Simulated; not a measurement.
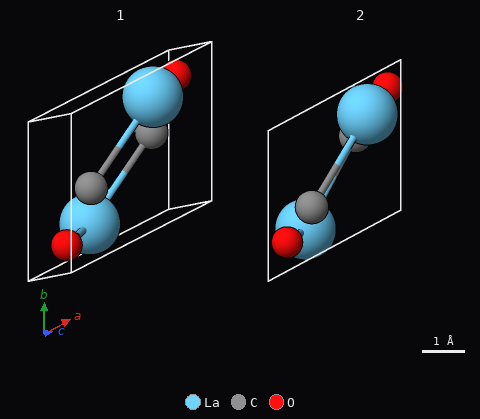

Two geometries of crystalline LaCO (built on the YOF-166 type type), drawn at one scale. One is the start of a relaxation, the other its converged end. Style: ball-and-stick. Shown: the cell of the calculation, reduced to other axes, along the c axis. Lengths and directions refer to the drawn axes.

Theory: DFT, PBEsol, plane waves, PAW. Set-up: plane-wave cutoff 420 eV; k-point mesh 6 × 6 × 6; occupations fermi dirac; smearing width 0.05 eV; no spin polarisation; cell and atoms relaxed; force threshold 0.01 eV/Å; at most 120 steps.

**Which of the two is the end point?**

Structure 1 is the relaxed one. Case: shaken. The largest move relative to the cell is that of a C atom, 0.86 Å roughly along [3 −2 1]. Largest moves by element: C 0.86 Å, O 0.31 Å, La 0.28 Å. The drawn cell changes as follows: a 3.742 → 4.029 Å (+7.7 %), b 3.746 → 3.968 Å (+5.9 %), c 8.149 → 8.003 Å (−1.8 %), α 77.4° → 75.7°, β 77.6° → 64.7°, γ 60.2° → 60.5°; the volume changes by +4.9 %. Near-neighbour distances that change, for instance: C–C 2.193 → 1.258 Å, C–La 2.594 → 3.127 Å, C–La 2.653 → 3.127 Å, La–O 2.094 → 2.406 Å. New bonds form, among them: C–C (2.19 → 1.26 Å). Bond angles that change, for instance: La–C–La 134.8° → 104.7°, La–C–La 133.0° → 104.8°, La–C–La 131.6° → 104.7°. The space group (tolerance 0.01 Å) goes from P1 (No. 1) to C2/m (No. 12). Over 17 accepted moves (21 points after the start) the energy falls by 6.424 eV per cell of the calculation. The largest force component goes from 2 to 0.0014 eV/Å. The pressure goes from 1.39 to 0.00 GPa. The line search rejected the trial step at point 8 of the run. The SCF was repeated 3 times at an unchanged geometry on a basis and grid sized afresh for the cell, which shifted the energy by 81.4 meV per cell of the calculation at most. Cost: 6.3 min on 2 threads of Arm Neoverse V2, with other jobs on the host, peak memory 0.53 GiB.
